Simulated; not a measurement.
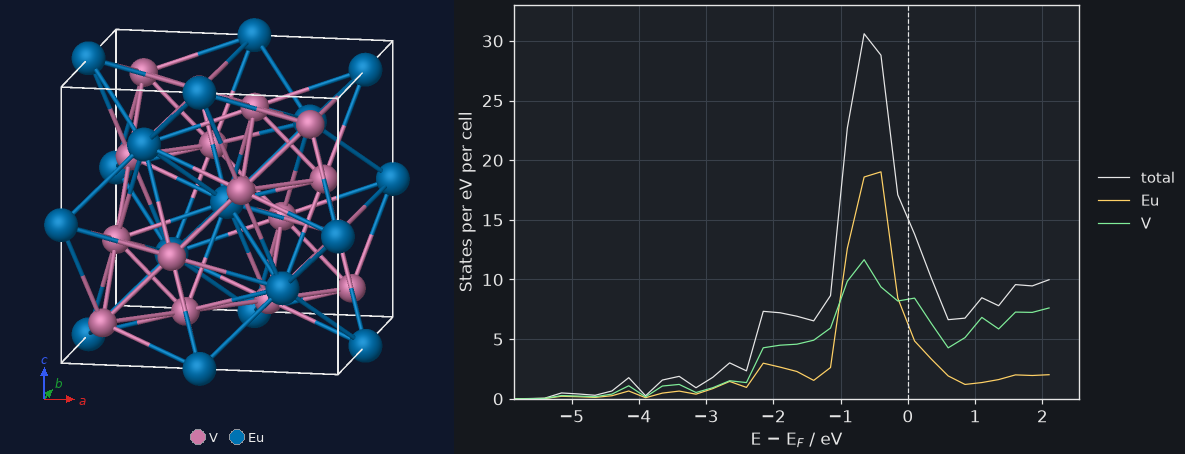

Density of states, beside the structure. Energies are counted from the Fermi level. The partial curves are projected on Löwdin-orthogonalised atomic shells.

System: EuV$_{2}$, space group Fd-3m, 6 atoms in the cell, a structure borrowed from another compound.

```cif
data_structure
_symmetry_space_group_name_H-M 'P 1'
_symmetry_Int_Tables_number 1
_cell_length_a 5.6092
_cell_length_b 5.6092
_cell_length_c 5.6092
_cell_angle_alpha 60.000
_cell_angle_beta 60.000
_cell_angle_gamma 60.000
_cell_volume 124.79
loop_
_atom_site_label
_atom_site_type_symbol
_atom_site_fract_x
_atom_site_fract_y
_atom_site_fract_z
_atom_site_occupancy
V1 V 0.62500 0.62500 0.62500 1
V2 V 0.12500 0.62500 0.62500 1
V3 V 0.62500 0.62500 0.12500 1
V4 V 0.62500 0.12500 0.62500 1
Eu1 Eu 0.00000 0.00000 0.00000 1
Eu2 Eu 0.25000 0.25000 0.25000 1
```

Computed with an electronic-structure code: DFT with PBE, PAW plane waves, spin-orbit coupling, 5×5×5 k mesh, 420 eV cutoff, Fermi-Dirac smearing of 0.1 eV.

> Metal or insulator, and how many states lie at the Fermi level?

It is a metal. The density of states at the Fermi level isn't well fixed here: it changes fast, and within 0.3 eV it runs from 11 to 24 per eV and cell.

> Where is the tallest peak in the window, and which states make it?

The tallest peak in the window is at −0.7 eV; by projected weight it is Eu (60 %) and V (40 %).

> Which states dominate at the Fermi level?

By projected weight, the states within 0.3 eV of the Fermi level are V (55 %) and Eu (45 %).

The run is magnetic, with moments that cancel, so time reversal doesn't pair the spinor levels. The run may have settled in a state above the lowest, so this need not be the ground state. The structure was built from a prototype or by substitution, so it need not be a known phase.

Timing: the run behind this (6 atoms in its input) took 12 min (wall time) on 2 threads (processor not recorded). The program was a development build.
